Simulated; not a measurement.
## Run report: Si$_{2}$NH$_{8}$OF, molecular dynamics (part 4 of 4)

Si$_{2}$NH$_{8}$OF; RKS PBE/def2-SVP. It belongs to a series of runs on one base structure; here: dynamics from the highest image of the converged band.

Geometry of the input (Å):
```
Si -0.1636  -0.5963  -1.0603
F  0.8936  1.1347  -0.1708
O  -1.2857  -0.1973  0.0986
Si -1.3138  1.1469  1.1496
H  0.0787  0.1866  -2.3105
H  -0.6628  -1.9491  -1.5103
H  1.5712  0.0316  0.0101
N  1.4914  -1.0957  -0.2776
H  -2.6715  1.0282  1.7952
H  -0.3035  1.0287  2.2552
H  -1.2593  2.4712  0.4523
H  1.4115  -1.7643  0.5003
H  2.2140  -1.4252  -0.9318
```

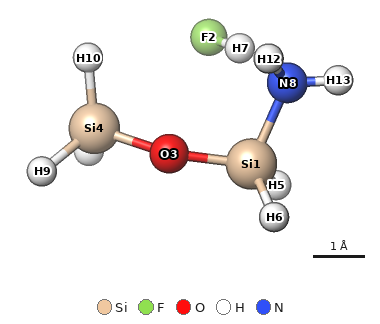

**Figure 1.** The geometry at step 165 of the log (ball-and-stick view, seen at a tilt; atoms are numbered from 1 in the order of the input).

## Trajectory as extended XYZ, continued
```
13
Properties=species:S:1:pos:R:3:forces:R:3 step=124 time_fs=62.0 energy=-22117.09080 temperature=385.2
Si   -0.2471   -0.7480   -1.0828    0.2250  -0.2577  -0.3088
F     1.2617    1.4605   -0.0842    0.7637  -1.6091   0.0424
O    -1.1334   -0.2225    0.2061   -0.1339  -0.0692   0.1339
Si   -1.4606    1.1258    1.1333    0.4976   0.8393   0.4612
H     0.0038    0.2363   -2.2118   -0.1366  -0.2765   0.2426
H    -1.0127   -1.9552   -1.5474    0.0767   0.0122  -0.1801
H     1.6334    0.5034   -0.0966   -0.8025   1.2451  -0.0202
N     1.3587   -1.1949   -0.4216    0.2846  -0.1173   0.4976
H    -2.7731    0.9291    1.8007   -0.4869  -0.0543  -0.2583
H    -0.5862    1.3572    2.3284    0.3477  -0.3043  -0.0026
H    -1.3188    2.3893    0.3323   -0.3463  -0.0935  -0.1115
H     1.3006   -1.7517    0.4712    0.1051   0.4467  -0.9138
H     2.0386   -1.6451   -1.0706   -0.3941   0.2386   0.4176
13
Properties=species:S:1:pos:R:3:forces:R:3 step=129 time_fs=64.5 energy=-22116.99776 temperature=321.0
Si   -0.2529   -0.7664   -1.0846    0.0483   0.2736  -0.1293
F     1.2849    1.4853   -0.0700    0.7231  -1.5453  -0.0015
O    -1.1359   -0.2155    0.2094    0.1350  -0.3919  -0.2923
Si   -1.4648    1.1244    1.1337   -0.1405   0.8458  -0.7876
H    -0.0208    0.2248   -2.2357   -0.1261  -0.4461   0.4438
H    -1.0410   -1.9530   -1.5325    0.0415  -0.1569  -0.2247
H     1.6502    0.5373   -0.0996   -0.7816   1.1776  -0.0068
N     1.3564   -1.1980   -0.4343   -1.2619   0.8735   1.9849
H    -2.7676    0.9001    1.7794   -0.7131  -0.0232  -0.0768
H    -0.6037    1.3494    2.2463    1.1914  -0.0842   1.2174
H    -1.3264    2.3958    0.3329   -0.4013  -0.1507  -0.0862
H     1.3203   -1.7374    0.4693    0.0262   0.4506  -0.9027
H     1.9838   -1.6378   -1.0579    1.2589  -0.8230  -1.1382
13
Properties=species:S:1:pos:R:3:forces:R:3 step=135 time_fs=67.5 energy=-22117.09780 temperature=390.4
Si   -0.2597   -0.7878   -1.0871   -0.2137   0.1038   0.3331
F     1.3153    1.5102   -0.0529   -0.5480   1.8366   0.1186
O    -1.1383   -0.2089    0.2118    0.3415  -0.6002  -0.6435
Si   -1.4701    1.1249    1.1324   -0.2399   0.7300  -0.1233
H    -0.0593    0.1791   -2.2325   -0.0166  -0.1630   0.1704
H    -1.0714   -1.9622   -1.5318    0.0628  -0.1681  -0.1747
H     1.6214    0.6421   -0.1045    0.5759  -2.0542  -0.1175
N     1.3483   -1.1973   -0.4418    0.2836   0.8391  -1.7598
H    -2.8114    0.8647    1.7465   -0.1725   0.1405  -0.1008
H    -0.5394    1.3321    2.2339    0.6070  -0.1127   0.7215
H    -1.3665    2.3926    0.3268   -0.3412  -0.0715  -0.0720
H     1.3454   -1.6978    0.4182   -0.0549  -0.8043   1.2676
H     1.9908   -1.6754   -1.1071   -0.2840   0.3240   0.3803
13
Properties=species:S:1:pos:R:3:forces:R:3 step=141 time_fs=70.5 energy=-22117.14163 temperature=420.5
Si   -0.2673   -0.8090   -1.0885   -0.8002  -0.2687   0.7981
F     1.3441    1.5408   -0.0354    0.0953  -0.2412  -0.0465
O    -1.1388   -0.2056    0.2108    0.4324  -0.6935  -0.8031
Si   -1.4760    1.1278    1.1309    0.3256   0.5237   1.1543
H    -0.0990    0.1209   -2.2167    0.1324   0.3222  -0.3659
H    -1.0954   -1.9848   -1.5453    0.2086  -0.0440  -0.0166
H     1.6220    0.6198   -0.1177   -0.1013  -0.0875   0.0096
N     1.3413   -1.1921   -0.4567    0.9702  -0.4328  -0.5886
H    -2.8695    0.8411    1.7052    0.4564   0.2665  -0.1109
H    -0.4279    1.3049    2.2787   -0.7236  -0.1929  -0.5454
H    -1.4353    2.3836    0.3146   -0.1859   0.0496  -0.0420
H     1.3662   -1.7067    0.4408   -0.1033   0.1070  -0.2810
H     1.9861   -1.6940   -1.1356   -0.7066   0.6916   0.8378
13
Properties=species:S:1:pos:R:3:forces:R:3 step=147 time_fs=73.5 energy=-22116.99634 temperature=320.1
Si   -0.2773   -0.8309   -1.0877   -1.0665  -0.1123   0.6510
F     1.3731    1.5709   -0.0181    0.5053  -2.2622  -0.2849
O    -1.1370   -0.2060    0.2056    0.3884  -0.5939  -0.7206
Si   -1.4810    1.1322    1.1326    0.5826   0.2265   1.0840
H    -0.1281    0.0868   -2.2283    0.1653   0.3382  -0.3696
H    -1.1020   -2.0117   -1.5604    0.2803   0.0062   0.1147
H     1.6198    0.5780   -0.1300   -0.5568   1.7812   0.2133
N     1.3389   -1.1882   -0.4746   -0.5207   0.3173   2.1289
H    -2.8927    0.8393    1.6558    0.5117   0.2269   0.0811
H    -0.3719    1.2626    2.2839   -1.1603  -0.0707  -0.8527
H    -1.5198    2.3781    0.2991    0.0104   0.0683   0.0372
H     1.3779   -1.7117    0.4489   -0.1779   0.6502  -1.1110
H     1.9382   -1.6664   -1.1104    1.0381  -0.5756  -0.9712
13
Properties=species:S:1:pos:R:3:forces:R:3 step=153 time_fs=76.5 energy=-22117.15096 temperature=426.7
Si   -0.2903   -0.8530   -1.0850   -0.6012   0.3536  -0.1296
F     1.4040    1.5922   -0.0020   -0.1186   0.0982  -0.0027
O    -1.1332   -0.2094    0.1965    0.1685  -0.2334  -0.3657
Si   -1.4842    1.1373    1.1374    0.3280  -0.0822  -0.1980
H    -0.1440    0.0786   -2.2676    0.0676  -0.0821   0.1720
H    -1.0861   -2.0392   -1.5666    0.1384  -0.0838   0.1325
H     1.5774    0.6627   -0.1268    0.1255  -0.4603  -0.0337
N     1.3349   -1.1828   -0.4830    0.1381   0.7444  -1.0567
H    -2.8758    0.8560    1.6144    0.0094   0.0536   0.4003
H    -0.4087    1.2150    2.2222   -0.5518   0.1533  -0.1862
H    -1.6034    2.3778    0.2871    0.2209  -0.0021   0.1408
H     1.3760   -1.6750    0.3860   -0.0188  -0.6232   1.1556
H     1.9546   -1.6694   -1.1433    0.0942   0.1641  -0.0284
13
Properties=species:S:1:pos:R:3:forces:R:3 step=159 time_fs=79.5 energy=-22117.01418 temperature=331.7
Si   -0.3052   -0.8740   -1.0826   -0.1124   0.6300  -0.7219
F     1.4345    1.6141    0.0143   -0.3258   1.3679   0.2147
O    -1.1286   -0.2141    0.1856   -0.1351   0.1634   0.0810
Si   -1.4868    1.1422    1.1413   -0.7379  -0.3825  -2.0329
H    -0.1539    0.0648   -2.2941   -0.0224  -0.3238   0.4668
H    -1.0586   -2.0742   -1.5616   -0.0434  -0.2017   0.1099
H     1.5429    0.7043   -0.1281    0.3473  -1.7209  -0.2331
N     1.3316   -1.1735   -0.4955    0.9206  -0.2918  -0.9626
H    -2.8578    0.8773    1.6064   -0.4317  -0.1176   0.5741
H    -0.4858    1.1802    2.1511    0.9080   0.3307   1.2361
H    -1.6682    2.3776    0.2866    0.3783  -0.0306   0.1668
H     1.3716   -1.6766    0.3938    0.0399  -0.1609   0.1846
H     1.9830   -1.6623   -1.1821   -0.7855   0.7378   0.9165
13
Properties=species:S:1:pos:R:3:forces:R:3 step=165 time_fs=82.5 energy=-22116.99855 temperature=321.0
Si   -0.3206   -0.8933   -1.0823    0.1127   0.4267  -0.7799
F     1.4637    1.6401    0.0311   -0.0819  -2.1879  -0.3744
O    -1.1246   -0.2180    0.1750   -0.4250   0.4792   0.4895
Si   -1.4913    1.1459    1.1396   -0.8039  -0.6986  -1.6515
H    -0.1653    0.0259   -2.2843   -0.0527  -0.1747   0.2178
H    -1.0336   -2.1252   -1.5466   -0.0786  -0.1435   0.1496
H     1.5353    0.6374   -0.1425    0.0631   1.6381   0.3288
N     1.3326   -1.1651   -0.5126   -0.5745   0.0931   2.1660
H    -2.8711    0.8897    1.6451   -0.1064  -0.1376   0.3656
H    -0.4976    1.1724    2.1731    0.7572   0.3162   0.9735
H    -1.7014    2.3757    0.2995    0.4202   0.0562   0.0547
H     1.3703   -1.6911    0.4171    0.0331   0.6923  -1.3287
H     1.9623   -1.6046   -1.1610    0.7366  -0.3594  -0.6112
13
Properties=species:S:1:pos:R:3:forces:R:3 step=171 time_fs=85.5 energy=-22117.08317 temperature=379.4
Si   -0.3355   -0.9113   -1.0843    0.4963  -0.2757  -0.4171
F     1.4924    1.6577    0.0465   -0.1832  -1.4479  -0.2812
O    -1.1230   -0.2193    0.1671   -0.6806   0.7711   0.8212
Si   -1.4980    1.1474    1.1332    0.0606  -0.9997   0.2901
H    -0.1812   -0.0260   -2.2585   -0.0704   0.2348  -0.3888
H    -1.0151   -2.1873   -1.5186   -0.0711   0.0862   0.2035
H     1.5356    0.6820   -0.1334    0.1406   0.9290   0.2286
N     1.3311   -1.1560   -0.5194   -0.4849   0.9465  -0.1944
H    -2.8918    0.8909    1.7139    0.4602  -0.0584  -0.0320
H    -0.4524    1.1912    2.2696   -0.5379   0.1976  -0.5666
H    -1.6990    2.3788    0.3167    0.3607   0.1702  -0.1017
H     1.3730   -1.6610    0.3530    0.1820  -0.4527   0.7212
H     1.9890   -1.5661   -1.1770    0.3279  -0.1009  -0.2829
13
Properties=species:S:1:pos:R:3:forces:R:3 step=176 time_fs=88.0 energy=-22116.94875 temperature=286.6
Si   -0.3469   -0.9269   -1.0871    0.7891  -0.5640  -0.1541
F     1.5156    1.6679    0.0585   -0.2866   2.0020   0.3534
O    -1.1243   -0.2173    0.1638   -0.7593   0.8330   0.8583
Si   -1.5037    1.1464    1.1281    0.4157  -0.9444   1.0559
H    -0.1991   -0.0565   -2.2588   -0.1109   0.3400  -0.5910
H    -1.0046   -2.2345   -1.4824   -0.0996   0.2335   0.1955
H     1.5449    0.7697   -0.1131    0.2348  -2.4054  -0.3977
N     1.3276   -1.1444   -0.5247    0.5842   0.4999  -1.7954
H    -2.8825    0.8877    1.7710    0.5584  -0.0143  -0.2679
H    -0.4419    1.2203    2.3220   -0.8909   0.0858  -1.1177
H    -1.6733    2.3915    0.3254    0.2680   0.1132  -0.1267
H     1.3863   -1.6569    0.3305    0.2276  -0.7293   1.1369
H     2.0346   -1.5427   -1.2105   -0.9305   0.5501   0.8505
13
Properties=species:S:1:pos:R:3:forces:R:3 step=182 time_fs=91.0 energy=-22117.10275 temperature=393.2
Si   -0.3583   -0.9469   -1.0908    0.7175   0.0520  -0.1355
F     1.5424    1.6859    0.0738   -0.1842  -0.7542  -0.1736
O    -1.1296   -0.2109    0.1638   -0.5646   0.4721   0.4571
Si   -1.5093    1.1426    1.1248    0.5924  -0.3743   0.7302
H    -0.2297   -0.0705   -2.3005   -0.1629  -0.0628  -0.1160
H    -0.9999   -2.2735   -1.4240   -0.1254   0.2084   0.1213
H     1.5726    0.7326   -0.1113    0.0708   0.2605   0.1053
N     1.3260   -1.1283   -0.5382   -0.0210  -0.3658   1.4488
H    -2.8316    0.8822    1.8193    0.0862  -0.0511  -0.2960
H    -0.4947    1.2616    2.3014   -0.4384  -0.0133  -0.7871
H    -1.6220    2.4137    0.3269    0.1043  -0.1462  -0.0303
H     1.4168   -1.6912    0.3642   -0.0708   0.7555  -1.2260
H     2.0295   -1.4789   -1.1971   -0.0038   0.0193  -0.0982
13
Properties=species:S:1:pos:R:3:forces:R:3 step=188 time_fs=94.0 energy=-22117.02553 temperature=339.7
Si   -0.3676   -0.9667   -1.0950    0.5288   0.8986   0.0154
F     1.5684    1.7016    0.0886   -0.0880  -2.4070  -0.4798
O    -1.1379   -0.2021    0.1663   -0.2299  -0.0895  -0.1317
Si   -1.5132    1.1377    1.1234    0.1549   0.1128  -0.7038
H    -0.2738   -0.0896   -2.3523   -0.1511  -0.4390   0.3794
H    -1.0061   -2.2958   -1.3554   -0.1567   0.0281   0.0185
H     1.6065    0.6969   -0.1045   -0.1034   1.8371   0.3836
N     1.3239   -1.1134   -0.5446   -0.7711   0.4773   1.1998
H    -2.7754    0.8719    1.8436   -0.6249  -0.1239  -0.1177
H    -0.5788    1.3029    2.2210    0.8552   0.0398   0.5796
H    -1.5622    2.4241    0.3254   -0.1082  -0.2955   0.0113
H     1.4436   -1.6761    0.3184   -0.0692   0.2394  -0.2616
H     2.0255   -1.4126   -1.1933    0.7636  -0.2781  -0.8929
13
Properties=species:S:1:pos:R:3:forces:R:3 step=194 time_fs=97.0 energy=-22116.98311 temperature=309.9
Si   -0.3752   -0.9839   -1.0990    0.4370   1.0270   0.5706
F     1.5938    1.7080    0.1015   -0.1548   0.7446   0.1193
O    -1.1474   -0.1936    0.1681    0.0245  -0.4960  -0.5691
Si   -1.5167    1.1331    1.1202   -0.1932   0.1566  -0.9357
H    -0.3305   -0.1432   -2.3754   -0.0791  -0.3756   0.3304
H    -1.0255   -2.3149   -1.2849   -0.1524  -0.0477  -0.0505
H     1.6333    0.7889   -0.0704   -0.0278  -1.1522  -0.1971
N     1.3184   -1.0956   -0.5459    0.5013   0.9133  -2.2471
H    -2.7675    0.8521    1.8563   -0.6342  -0.0493  -0.1401
H    -0.5951    1.3476    2.1847    1.2676   0.0474   1.0849
H    -1.5115    2.4113    0.3237   -0.2873  -0.1451  -0.0926
H     1.4676   -1.6495    0.2614    0.2074  -0.9650   1.4920
H     2.0650   -1.3621   -1.2453   -0.9089   0.3420   0.6349
13
Properties=species:S:1:pos:R:3:forces:R:3 step=200 time_fs=100.0 energy=-22117.06349 temperature=365.4
Si   -0.3815   -0.9981   -1.1011    0.0592   0.5669   1.4309
F     1.6186    1.7169    0.1147   -0.1270   0.8028   0.1161
O    -1.1569   -0.1878    0.1669    0.2108  -0.7725  -0.8553
Si   -1.5205    1.1289    1.1147    0.4842   0.2983   0.8263
H    -0.3938   -0.2266   -2.3736    0.0183   0.0207  -0.1993
H    -1.0569   -2.3365   -1.2184    0.0166   0.0719  -0.0676
H     1.6570    0.7979   -0.0500   -0.0808  -1.1832  -0.2056
N     1.3153   -1.0736   -0.5569    0.3879  -0.4793   0.5400
H    -2.8094    0.8289    1.8552    0.0155   0.1421  -0.3769
H    -0.5164    1.3932    2.2271   -0.0647  -0.2980  -0.2146
H    -1.4848    2.3867    0.3140   -0.3668   0.1021  -0.2011
H     1.5017   -1.6781    0.2923   -0.2730   0.6776  -0.9574
H     2.0449   -1.2896   -1.2591   -0.2801   0.0506   0.1646
```

## Summary

```csv
quantity,value
outcome,finished
mean temperature over the second half,360 K
trajectory,"200 steps, 100 fs"
ensemble,nve
temperature in the input,300.0 K
time step,0.5 fs
potential energy (last step),−22117.0635 eV
mean-field energy (last step),−22117.0635 eV
largest force (length of the vector) (last step),1.540 eV/Å
wall time,4.1 min (CPU time 7.9 min)
peak memory,0.17 GiB
```

## Notes

So short a trajectory is not equilibrated.

Hardware used: 2 threads of Intel Xeon 6975P-C (Granite Rapids). The host was shared with other jobs. The program was a development build.
